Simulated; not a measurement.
**TiSiH₂ (quintet): inputs that go wrong at distance Ti1–Si2 = 4.717 Å**

2 inputs are run for TiSiH₂ (quintet) as typed; the log has to tell whether the result can be used and what must change.

The runs use an electronic-structure code, Gaussian basis; the settings change from run to run.

12 further runs of the same task are left out: 1 for a mislabelled method, 10 that didn't finish, 1 set aside as unsound or not needed.

## (1) The geometry

The geometry derives from a PBE0/def2-TZVP stationary point (not a proven minimum). One bond is set to the value named and the two fragments are kept rigid.

4 atoms, charge 0, spin multiplicity 5.

Atoms are counted from 1 here; the program's logs count them from 0.

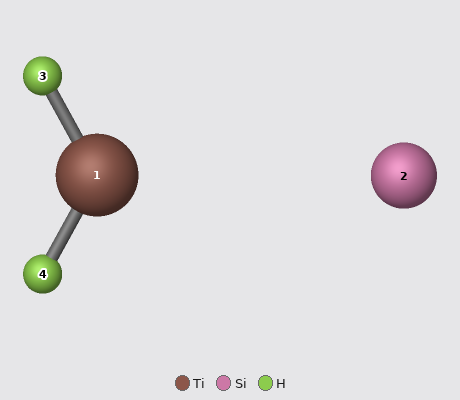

The geometry (titanium brown, silicon pink, hydrogen green); atoms are numbered from 1 in the order of the file.

## (2) Try 1

in.yaml

```yaml
crystal:
  periodic: [false, false, false]
  atoms:
    - {symbol: Ti, position_ang: [0.000000, 0.000000, 1.677488]}
    - {symbol: Si, position_ang: [0.000000, 0.000000, -3.039512]}
    - {symbol: H, position_ang: [0.000000, 1.527869, 2.514971]}
    - {symbol: H, position_ang: [0.000000, -1.527869, 2.514971]}
basis:
  gaussian: {orbitals: "6-31G*"}
magnetization: {spin_polarized: false, initial_magnetization: 4}
correlation: {method: sc_nevpt2, electrons: outside_noble_gas, active_space: {window: {electrons: 6, orbitals: 6}, places: [1, 2]}}
accuracy: high
scf: {lower_state_search: off}
```

Started as:

```console
dft run in.yaml --threads 1 --pin off --events-out ev --progress --plain --max-ram 2393MiB
```

Standard output:

```text
Error: invalid value for `correlation.active_space`: name one of window, places and ras
```

Run time: 0.03 s. Hardware: 1 thread of Intel Xeon 6975P-C, shared host.

Diagnosis: The run was refused. The active space is defined twice. Fix: keep one definition.

## (3) Try 2

in.yaml

```yaml
crystal:
  periodic: [false, false, false]
  atoms:
    - {symbol: Ti, position_ang: [0.000000, 0.000000, 1.677488]}
    - {symbol: Si, position_ang: [0.000000, 0.000000, -3.039512]}
    - {symbol: H, position_ang: [0.000000, 1.527869, 2.514971]}
    - {symbol: H, position_ang: [0.000000, -1.527869, 2.514971]}
basis:
  gaussian: {orbitals: def2-SVP}
magnetization: {spin_polarized: false, initial_magnetization: 4}
hamiltonian: {xc: r2scan}
correlation: {method: sc_nevpt2, electrons: outside_noble_gas, active_space: {window: {electrons: 6, orbitals: 6}}}
```

Same command.

Standard output:

```text
Error: invalid value for `correlation.active_space`: it starts from restricted Hartree–Fock orbitals; set hamiltonian.xc: hf without magnetization.spin_polarized
```

Wall time 0.03 s (1 thread of Intel Xeon 6975P-C, shared host).

What is wrong: The run was refused. An active space is asked on a functional's orbitals. Cure: start from Hartree-Fock.

## (4) How the runs ended

```tsv
try	level	ended	cause	time
1	NEVPT2(6,6)/6-31G*	refused	the active space is defined twice	0.03 s
2	NEVPT2(6,6)/def2-SVP	refused	an active space is asked on a functional's orbitals	0.03 s
```

2 refused.
